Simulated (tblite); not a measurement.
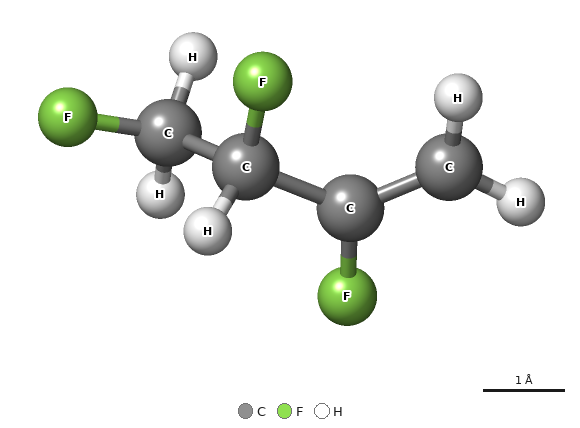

C4H5F3, before the relaxation. Style: ball-and-stick. Shown from a free direction.

These are results of GFN2-xTB geometry optimisation, gas phase (tblite), not measurements.

```xyz
12

C     1.9590   -0.2077   -0.5083
C     0.7828   -0.5794    0.0270
F     0.5680   -1.9176    0.1468
C    -0.2728    0.3620    0.5341
F     0.1081    1.6563    0.3885
C    -1.5956    0.1445   -0.1889
F    -2.5809    0.8094    0.4744
H     2.2139    0.8482   -0.6162
H     2.6720   -0.9492   -0.8432
H    -0.4168    0.1980    1.6215
H    -1.8800   -0.9118   -0.2288
H    -1.5566    0.5465   -1.2005
```

Q: What does the optimiser find from here?

A: The energy falls by 2.49 kcal/mol in 47 geometry steps. F7 moves most after the best rigid fit: 0.19 Å. Largest moves by element: F 0.19 Å, H 0.17 Å, C 0.04 Å. Some distances before and after: C1–C2 1.345 → 1.317 Å, C1–H8 1.092 → 1.073 Å, C4–F5 1.357 → 1.373 Å, C4–H10 1.109 → 1.100 Å. Bond angles that change, for instance: F3–C2–C4 118.4° → 111.4°, C1–C2–F3 116.4° → 121.1°, C1–C2–C4 125.1° → 127.5°.

Final geometry:

```xyz
12

C     1.9493   -0.2277   -0.5268
C     0.8098   -0.5552    0.0456
F     0.4787   -1.8506    0.2510
C    -0.2652    0.3734    0.5457
F     0.1531    1.6712    0.3833
C    -1.5817    0.1489   -0.2038
F    -2.6352    0.6368    0.5186
H     2.2015    0.8042   -0.6799
H     2.6500   -0.9796   -0.8401
H    -0.4318    0.2244    1.6224
H    -1.7590   -0.9217   -0.3464
H    -1.5682    0.6750   -1.1634
```

The end point in the same view:

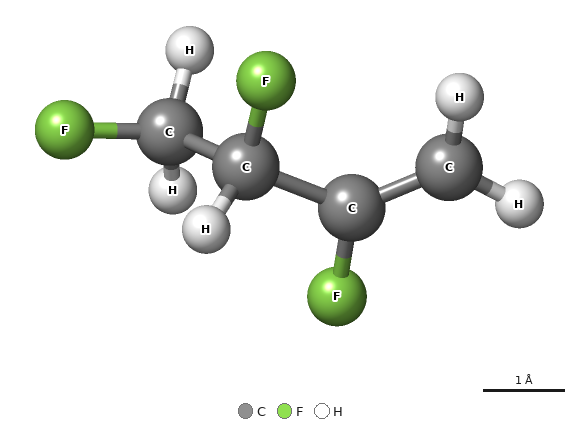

The GFN2-xTB geometry optimisation behind this (12 atoms in its input) took 0.62 s of wall time on one thread of AMD EPYC, with a peak memory of 0.18 GiB. The host was shared, so the time is rough.
